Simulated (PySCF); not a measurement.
# C7H18AlN3: what the fields show

```tsv
atom	x (Å)	y (Å)	z (Å)
Al	1.5262	0.0032	1.0742
C	1.3497	0.1688	3.0284
H	0.3005	0.2958	3.3439
H	1.9186	1.0276	3.4253
H	1.7383	-0.7251	3.5468
C	3.3062	-0.1635	0.2483
H	3.2478	-0.2989	-0.8447
H	3.8666	-1.0235	0.6554
H	3.9307	0.7279	0.4321
N	0.2137	1.1071	0.1366
C	-0.4535	2.3625	0.3471
C	-0.4075	-0.0003	-0.2832
N	-1.5281	-0.0028	-1.0680
C	-1.7570	1.0161	-2.0608
C	-2.5331	-1.0273	-0.9413
N	0.2020	-1.1054	0.1605
C	0.1778	-2.3630	-0.5348
H	-1.5464	2.2449	0.4474
H	-0.2699	3.0920	-0.4624
H	-0.0862	2.8215	1.2783
H	-0.8525	1.6226	-2.1862
H	-1.9875	0.5462	-3.0328
H	-2.5978	1.6842	-1.8009
H	-2.3471	-1.6201	-0.0381
H	-2.5633	-1.7080	-1.8111
H	-3.5294	-0.5624	-0.8416
H	1.1759	-2.8261	-0.4901
H	-0.5312	-3.0883	-0.0962
H	-0.0828	-2.2478	-1.6015
```

Geometry: PBE0-D3(BJ)/def2-SVP.

The calculation used PySCF 2.14.0, PBE0/pcSseg-1 Al:pcSseg-2, SCF density, gas phase, non-relativistic.

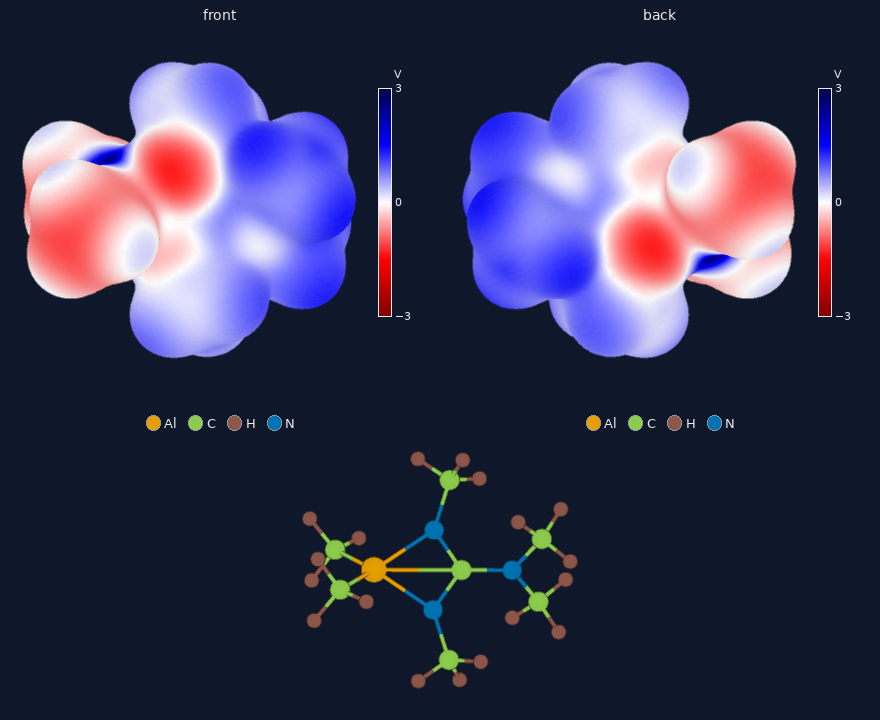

Figure 1. The molecular electrostatic potential painted on the density surface at 0.004 e/bohr³, seen from the front and from behind; red is negative and blue positive. The bare structure is drawn below in the same view.

Which sites attract a positive test charge, and which a negative one?

Answer. A positive charge is drawn to the negative regions and a negative charge to the positive ones. The most negative region (about −1.3 V, or −30 kcal/mol for a unit charge) lies over N10 and N16, the most positive (about +2.1 V, or +48 kcal/mol for a unit charge) over Al1.

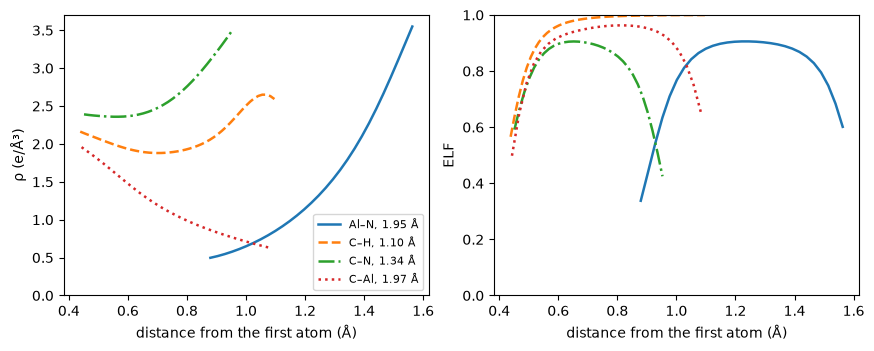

Figure 2. Electron density and ELF along straight lines between neighbouring atoms. The curves leave out the atomic cores.

Compare the contacts.

Answer. Al–N (1.95 Å): the density is about 0.61 e/Å³ at the midpoint; the ELF peaks at about 0.90 in the valence shell of N, 0.7 Å from its nucleus, and is about 0.70 at the midpoint.
C–H (1.10 Å): the density is about 2 e/Å³ at the midpoint; the ELF climbs to about 1 towards the hydrogen, as it does in any bond to H; an ordinary covalent bond to hydrogen.
C–N (1.34 Å): ρ is about 2.4 e/Å³ halfway; the ELF peaks at about 0.90 between the atoms, as expected for a covalent bond.
C–Al (1.97 Å): ρ is about 0.73 e/Å³ halfway; the ELF peaks at about 0.95 between the atoms, as expected for a polar covalent bond.

Time and hardware: the PBE0/pcSseg-1 Al:pcSseg-2 NMR shielding run behind this (29 atoms in its input) took 54 s of wall time on 2 threads of Intel Xeon 6975P-C, with a peak memory of 2.3 GiB. The host was shared with other jobs, which can slow a run.
